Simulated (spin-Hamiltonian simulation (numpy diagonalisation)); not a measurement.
# An aluminium centre: spin levels against field

Levels of a spin Hamiltonian for a spin-1/2 centre with an aluminium nucleus with the field along z. Spin S = 1/2; g = 2.0060, 2.0066 and 2.0086 along x, y and z; A⊥(²⁷Al) = 595 MHz and A∥(²⁷Al) = 599 MHz.

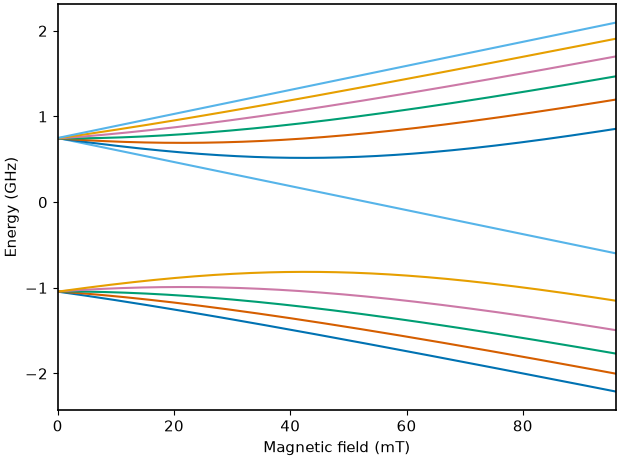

The diagram has 12 levels: 2S + 1 = 2 for the electron spin times 2I + 1 = 6 for the ²⁷Al nucleus. At zero field they fall into seven groups between 0 and 1790 MHz above the lowest. The splitting comes from the hyperfine coupling alone. Towards strong fields the slopes approach ±g μ_B/2h = ±14.1 GHz/T.

Values given without a source come from calculations.
